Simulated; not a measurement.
# Al(110) / 1 layer Rh(110) / Al(110): resistance against film thickness, part 3 of 3

Wanted: interface resistance and thickness dependence for Al(110) / 1 layer Rh(110) / Al(110).

unnamed code; plane-wave DFT, PBE, PAW files; ballistic transport by layer matching (Landauer), zero bias; PAW set soft_1 (the session's first sound run).

So far. Step 6 (With 9 layers, k-mesh 13×9×1, film layers 9): The conductance of the junction is 4.5e14 S/m², 3.2 % under the 4.7e14 S/m² of the last finished run, within the error estimates, leads' steps apart, of 8.1 and 9.7 %. The estimate from the leads' steps, 12 %, is larger still.

**8. With 3 layers**

This step: plane-wave DFT, PBE, PAW files; ballistic transport by layer matching (Landauer), zero bias; changed: basis.ecutrho_ratio = 4, hamiltonian.dispersion = "d4", total_charge = -1; PAW set soft_1.

System of this step: Al(110) / 3 layers Rh(110) / Al(110). The cell holds 16 atoms: 13 Al and 3 Rh. Its edges and angles: a = 2.862 Å, b = 4.048 Å, c = 22.166 Å, α = 90.0°, β = 90.0°, γ = 90.0°. It derives from Al and Rh. Regions: lead, 13 atoms (13 Al); films, 3 atoms (3 Rh). The structure is stacked along c, and the current runs across the ab planes. The cell carries charge −1.

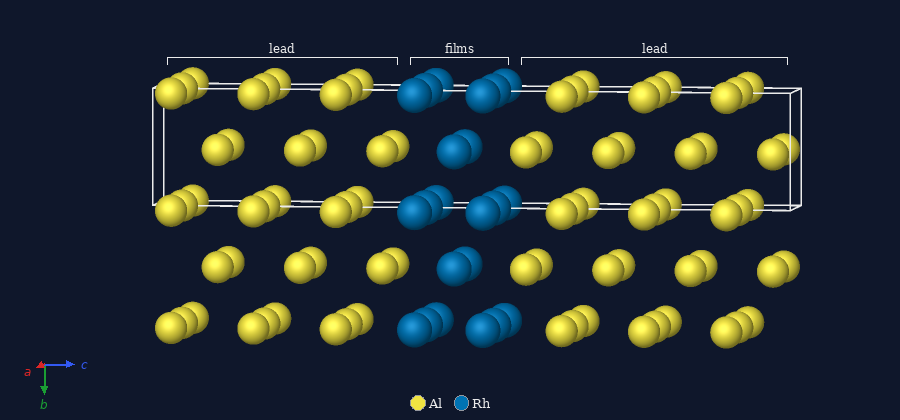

The cell of this step (aluminium yellow, rhodium blue). 2×2×1 cells are drawn. Some periodic images of atoms are drawn too.

input.yaml reads:

```yaml
crystal:
  lattice:
    - [2.862347037, 0.0, 0.0]
    - [0.0, 4.04797, 0.0]
    - [0.0, 0.0, 22.1657880079]
  atoms:
    - { symbol: Al, position: [0.0, 0.0, 0.0322833891] }
    - { symbol: Al, position: [0.5, 0.5, 0.0968501673] }
    - { symbol: Al, position: [0.0, 0.0, 0.1614169456] }
    - { symbol: Al, position: [0.5, 0.5, 0.2259837238] }
    - { symbol: Al, position: [0.0, 0.0, 0.290550502] }
    - { symbol: Al, position: [0.5, 0.5, 0.3551172802] }
    - { symbol: Rh, position: [0.0, 0.0, 0.4141726499] }
    - { symbol: Rh, position: [0.5, 0.5, 0.4677166109] }
    - { symbol: Rh, position: [0.0, 0.0, 0.5212605719] }
    - { symbol: Al, position: [0.5, 0.5, 0.5803159415] }
    - { symbol: Al, position: [0.0, 0.0, 0.6448827198] }
    - { symbol: Al, position: [0.5, 0.5, 0.709449498] }
    - { symbol: Al, position: [0.0, 0.0, 0.7740162762] }
    - { symbol: Al, position: [0.5, 0.5, 0.8385830544] }
    - { symbol: Al, position: [0.0, 0.0, 0.9031498327] }
    - { symbol: Al, position: [0.5, 0.5, 0.9677166109] }
kpoints:
  mp_grid: { grid: [13, 9, 2] }
hamiltonian:
  xc: pbe
  dispersion: d4
  pseudopotentials: { kind: paw, paw: { folder: soft_1 } }
scf:
  occupations: { method: fermi_dirac, width: 0.1 }
output:
  transmission:
    leads: [[0, 1]]
    kmesh: [26, 18]
    e_range: [-0.27, 0.27]
    de: 0.036
  write_potential: true
  write_density: true
  volumetric_format: npy
basis:
  ecutrho_ratio: 4
total_charge: -1
```

Command:

```
$ dft run input.yaml --threads 4 --pin off --max-ram 8192MiB --backend cpu --events-out ev --progress --plain --runs-dir out
```

Numbers of over 12 decimals in the logs are rounded to 6 here.

The log of the run:

```text
[...]
Crystal: 16 atoms, lattice volume = 256.828 Å³
Basis set: ecut = 420 eV, 5035 PW (Γ)
Bands: 62, of which v1, the nominal top of the filled ones, is band 46 counted from 1 (45 counted from 0)
Symmetry: 8 space group operations
[...]
k-points: 70 of 234
[...]
SCF iter   1: F=—  HF=-26523.675408 eV  |F-HF|=—  |Δ(HF+E_count)|=         —  Δρ=4.42e-1  dr2=2.10e4  ethr=3.10e-3  ⟨swp⟩=17.6  Hψ=35718  notcnv=0  defer=22
[...]
SCF iter  14: F=-26194.869994 eV  HF=-26194.869995 eV  |F-HF|=3.37e-8  |Δ(HF+E_count)|=   1.83e-8  Δρ=2.33e-6  dr2=3.62e-8  ethr=1.10e-10  ⟨swp⟩=1.0  Hψ=8948  notcnv=0
SCF 1 converged in 14 iterations: F = -26194.869994 eV  dr2 = 3.62e-8
[...]
transmission: 434 of 4340 steps passed
transmission: 868 of 4340 steps passed
[...]
transmission: 4340 of 4340 steps passed
Second SCF, for the conductance: iteration 1, dr2 2.543e-2 eV
Second SCF, for the conductance: iteration 2, dr2 7.352e-3 eV
Second SCF, for the conductance: iteration 3, dr2 4.960e-4 eV
Second SCF, for the conductance: iteration 4, dr2 4.253e-6 eV
Second SCF, for the conductance: iteration 5, dr2 2.565e-7 eV
Second SCF, for the conductance: iteration 6, dr2 4.087e-9 eV
transmission: 434 of 4340 steps passed
transmission: 868 of 4340 steps passed
[...]
transmission: 4340 of 4340 steps passed
SCF converged after 14 iterations
Free energy (F): -26194.869994 eV
[...]
Internal energy: -26194.582668 eV  (E = F + TS)
E sigma→0 (E₀):  -26194.726331 eV
Entropy (-TS):   -0.287327 eV (-17.958 meV/atom)
Fermi energy:    10.246752 eV
[...]
--- Band table (eV; the first three rows and the last of 70) ---
  k-point 0: bands = [... 42 lower, 9.4143, 9.5307, 9.8860, 10.2039, 10.7552, 10.8809, 11.0181, 11.0463, ... 12 higher]
  k-point 1: bands = [... 42 lower, 9.5146, 9.8860, 10.0105, 10.1710, 10.1955, 10.2212, 10.7552, 11.0876, ... 12 higher]
  k-point 2: bands = [... 42 lower, 9.9669, 10.0341, 10.1666, 10.3523, 10.6522, 10.7786, 11.0362, 11.4949, ... 12 higher]
  k-point 69: bands = [... 42 lower, 8.4324, 8.6983, 8.7728, 9.0335, 9.0842, 9.4486, 9.7761, 10.1057, ... 12 higher]
--- Transmission ---
  basis      : 101 plane waves across, 31 finite elements along
  points     : 140, standing for a mesh of 26 x 18
  filling    : by a second SCF (6 iterations) under fermi_dirac of width 0.025852 eV on a mesh of 26 x 18 x 4, whose Fermi level is 10.261837 eV
[...]
filled         : 7.1 meV over the level at which it is neutral
    channels       : 2.275641e0 a spin
[...]
slowest decay  : 0.0278 /Å at (0.5000, 0.3333)
  junction   : crystal 0 to crystal 0, 0.00 to 19.30 Å
    transmission   : 6.996363e-1 a spin
[...]
resistance     : 1.4354e-3 Ω µm² beyond half of each lead's own
```

Elapsed: 8.5 min, on 4 threads of Intel Xeon Platinum 8488C (Sapphire Rapids), shared host; peak memory 3.9 GiB.

Numbers from this step:

```yaml
free_energy: -26194.8700 eV
energy_at_zero_smearing: -26194.7263 eV
fermi_energy: 10.25 eV
step_of_the_lead_s_potential: 10.4 meV
ballistic_conductance_of_the_lead: 1.52e15 S/m²
estimated_errors_of_the_lead_s_conductance: 0, 6.5, 0.3 % (band edges, k-mesh, distance from neutral)
lead_conductance_per_cell: 2.276 G₀
conductance_of_the_junction: 4.78e14 S/m²
junction_conductance_per_cell: 0.7147 G₀
estimated_errors_of_the_junction_s_conductance: 0, 0, 7.2, 6.7, 0.1 % (energy step, band edges, k-mesh, leads' steps, distance from neutral)
area_resistance_that_the_stack_adds_contact_term_taken_off_spin_by_spin: 1.435 fΩ m²
```

Per spin. The transmission, zone mean by energy, zero at the Fermi level:

| energy (eV) | transmission, zone mean |
| --- | --- |
| -0.270 | 0.678 |
| -0.234 | 0.701 |
| -0.198 | 0.690 |
| -0.162 | 0.690 |
| -0.126 | 0.703 |
| -0.090 | 0.708 |
| -0.054 | 0.718 |
| -0.018 | 0.706 |
| 0.018 | 0.700 |
| 0.054 | 0.734 |
| 0.090 | 0.761 |
| 0.126 | 0.776 |
| 0.162 | 0.777 |
| 0.198 | 0.809 |
| 0.234 | 0.837 |
| 0.270 | 0.824 |

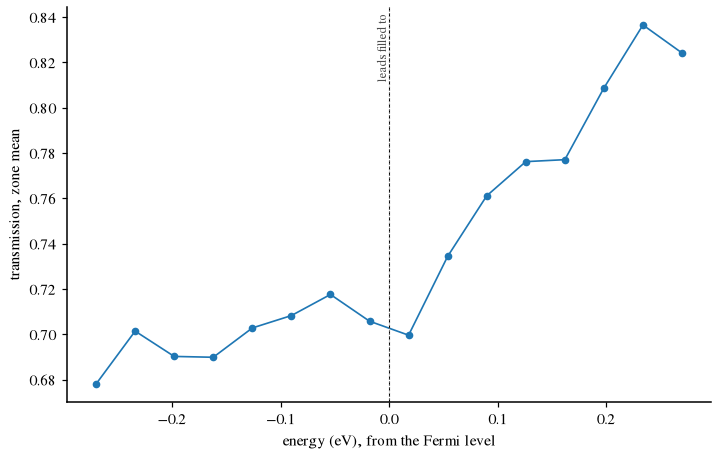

Transmission, zone mean against energy.

With the changed settings the conductance of the junction moves by 1.5 % from the earlier run's 4.7e14 S/m².

**9. What came out**

```yaml
area_resistance_1_layer: 0.659 fΩ m²
area_resistance_3_layers: 1.44 fΩ m²
area_resistance_5_layers: 1.25 fΩ m²
area_resistance_7_layers: 1.46 fΩ m²
area_resistance_9_layers: 1.53 fΩ m²
```

The stack adds 0.66 fΩ m² with 1 layer and 1.5 fΩ m² with 9. From 3 layers on no step exceeds the two runs' error estimates together, as expected where only the two interfaces scatter; half the mean, 0.71 fΩ m², is a rough coherent figure for one interface. Atoms sit on ideal sites and aren't relaxed. The program's error estimates for the conductances, leads' steps apart, run from 6.1 to 9.7 %. Rh(110) is stretched by 6.4 % in plane to fit Al(110).

[Logs are printed without paths, hosts, clocks, repeated set-up lines and the standing remarks that a program may print on its own settings, such as how far it seeks lower states.]

[Hosts, paths, dates, database ids (printed as entryN), source tags and the programs' standing remarks are cut or masked in the printed files.]
